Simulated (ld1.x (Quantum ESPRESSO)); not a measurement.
Pseudopotential generation, with input and output: Be

Beryllium (Be, Z = 4), core none, reference valence 1s2 2s2 2p0, valence charge 4. Level asked for: PAW potential, PBE, scalar-relativistic, made with ld1.x (Quantum ESPRESSO) 7.5.

Input:
```
 &input
   title='Be', zed=4., rel=1, dft='PBE', iswitch=3,
   config='[He] 2s2 2p0',
   nld=2, rlderiv=4.10, eminld=-10.0, emaxld=5.0, deld=0.04
 /
 &inputp
   pseudotype=3, lpaw=.true., tm=.true., lloc=-1, rcloc=1.95,
   nlcc=.false.,
   which_augfun='BESSEL', rmatch_augfun=0.65,
   file_pseudopw='Be.UPF', file_wfcaegen='ae.wfc', file_wfcncgen='nc.wfc', file_beta='beta', file_chi='chi', file_wfcusgen='us.wfc'
 /
4
1S  1  0   2.00   0.00  0.65  0.94  0.0
2S  2  0   2.00   0.00  0.65  0.94  0.0
2P  2  1   0.00   0.00  3.20  3.80  0.0
2P  2  1   0.00   1.25  3.20  3.80  0.0
 &test
   configts(1)='1s2 2s2 2p0'
 /
```

Run as:
```bash
ld1.x < Be.in > Be.out
```

Log:
```
     Program LD1 v.7.5
     --------------------------- All-electron run ----------------------------

     Be
     scalar relativistic calculation

     atomic number is  4.00
     dft =PBE   lsd =0 sic =0 latt =0  beta=0.20 tr2=1.0E-14
     Exchange-correlation= PBE
                           (   1   4   3   4   0   0   0)
     mesh =1041 r(mesh) = 100.85720 a.u. xmin = -7.00 dx = 0.01250
     1 Ry =  13.60569312 eV, c = 137.03599908

     n l     nl                  e(Ry)          e(Ha)          e(eV)
     1 0     1S 1( 2.00)        -7.8065        -3.9033      -106.2130
     2 0     2S 1( 2.00)        -0.4123        -0.2062        -5.6098
     2 1     2P 1( 0.00)        -0.1484        -0.0742        -2.0185

     final scf error:  5.8E-15 reached in  21 iterations

     Etot =     -29.265949 Ry,     -14.632974 Ha,    -398.183518 eV

     Ekin =      29.133169 Ry,      14.566584 Ha,     396.376955 eV
     Encl =     -67.300390 Ry,     -33.650195 Ha,    -915.668457 eV
     Eh   =      14.340977 Ry,       7.170488 Ha,     195.118930 eV
     Exc  =      -5.439704 Ry,      -2.719852 Ha,     -74.010946 eV

     normalization and overlap integrals

     s(1S/1S) =  1.000000  <r> =   0.4208  <r2> =    0.2416  r(max) =   0.2661
     s(2S/2S) =  1.000000  <r> =   2.6034  <r2> =    8.1460  r(max) =   2.0415
     s(2P/2P) =  1.000000  <r> =   3.2186  <r2> =   13.2412  r(max) =   2.2846

     ------------------------ End of All-electron run ------------------------

     --------------------- Generating PAW atomic setup --------------------

      Generating local potential from pseudized AE potential:
      Matching radius rcloc =   1.9500

      Local pseudo, rcloc= 1.942 Estimated cut-off energy=     6.20 Ry

      Computing core charge for PAW:
      Integrated core pseudo-charge :   0.00
      Wfc-us  1S rcutus= 0.941  Estimated cut-off energy=    59.14 Ry
      Wfc-us  2S rcutus= 0.941  Estimated cut-off energy=   129.09 Ry
      Wfc-us  2P rcutus= 3.814  Estimated cut-off energy=     5.41 Ry
      Wfc-us  2P rcutus= 3.814  Estimated cut-off energy=     5.50 Ry

     Required augmentation: BESSEL   radius:    0.650000
     Suggested rho cutoff for augmentation: 127.18 Ry

     Estimated PAW energy =  -29.265949 Ryd

     The PAW screened D coefficients
    -9.50676    -2.02677     0.00000     0.00000
    -2.02677    -1.89093     0.00000     0.00000
     0.00000     0.00000    -0.07557    -0.00123
     0.00000     0.00000    -0.00123     0.18909

     The PAW descreened D coefficients (US)
    -8.47929    -2.28953     0.00000     0.00000
    -2.28953    -2.10975     0.00000     0.00000
     0.00000     0.00000     1.03534     1.36499
     0.00000     0.00000     1.36499     0.91108

     ------------------- End of pseudopotential generation -------------------

     --------------------------- All-electron run ----------------------------

     Be
     scalar relativistic calculation

     atomic number is  4.00
     dft = SLA  PW   PBX  PBC   lsd =0 sic =0 latt =0  beta=0.20 tr2=1.0E-14
     Exchange-correlation=  SLA  PW   PBX  PBC
                           (   1   4   3   4   0   0   0)
     mesh =1041 r(mesh) = 100.85720 a.u. xmin = -7.00 dx = 0.01250
     1 Ry =  13.60569312 eV, c = 137.03599908

     n l     nl                  e(Ry)          e(Ha)          e(eV)
     1 0     1S 1( 2.00)        -7.8065        -3.9033      -106.2130
     2 0     2S 1( 2.00)        -0.4123        -0.2062        -5.6098
     2 1     2P 1( 0.00)        -0.1484        -0.0742        -2.0185

     final scf error:  5.8E-15 reached in  21 iterations

     Etot =     -29.265949 Ry,     -14.632974 Ha,    -398.183518 eV

     Ekin =      29.133169 Ry,      14.566584 Ha,     396.376955 eV
     Encl =     -67.300390 Ry,     -33.650195 Ha,    -915.668457 eV
     Eh   =      14.340977 Ry,       7.170488 Ha,     195.118930 eV
     Exc  =      -5.439704 Ry,      -2.719852 Ha,     -74.010946 eV

     normalization and overlap integrals

     s(1S/1S) =  1.000000  <r> =   0.4208  <r2> =    0.2416  r(max) =   0.2661
     s(2S/2S) =  1.000000  <r> =   2.6034  <r2> =    8.1460  r(max) =   2.0415
     s(2P/2P) =  1.000000  <r> =   3.2186  <r2> =   13.2412  r(max) =   2.2846

     ------------------------ End of All-electron run ------------------------

     Computing logarithmic derivative in   4.08563

       Warning: n=1, l=0 expected 0 nodes, found 1
       Setting wfc to zero for this iteration
       (This warning will only be printed once per wavefunction)

       Zero norm: self consistency problem; state:  1 (l=  0, j=0.0)

 %%%%%%%%%%%%%%%%%%%%%%%%%%%%%%%%%%%%%%%%%%%%%%%%%%%%%%%%%%%%%%%%%%%%%%%%%%%%%%
     Error in routine new_paw_hamiltonian (1):
     negative rho
 %%%%%%%%%%%%%%%%%%%%%%%%%%%%%%%%%%%%%%%%%%%%%%%%%%%%%%%%%%%%%%%%%%%%%%%%%%%%%%

     stopping ...
```

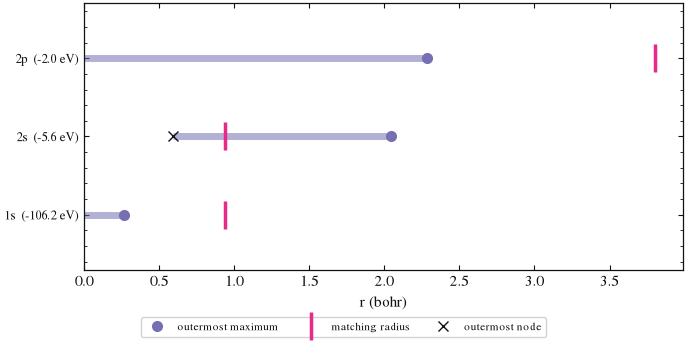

Figure 1. Outer shells of the all-electron reference atom: each bar runs from the outermost node (or the nucleus) to the outermost maximum of u(r); the tick is the radius chosen for the pseudo-wave. Shells without a tick have no pseudo-wave of their own. Levels, nodes and maxima are from ld1.x, scalar-relativistic.

- Radii against the shells: 1s: 0.94 bohr, outside the maximum; 2s: 0.94 bohr, between node and maximum; 2p: 3.80 bohr, outside the maximum.

What the run reported:

| quantity | value |
| --- | --- |
| outcome | ended with an error |
| hardware | 1 CPU thread, shared host |

Diagnosis:

The generator stopped with the message “new_paw_hamiltonian: negative rho”. In words: the spherical valence density built from the smooth waves and the augmentation charge turned negative at some radius.

Run time: the run behind this lasted 0.3 s of wall time on one thread (processor not recorded).
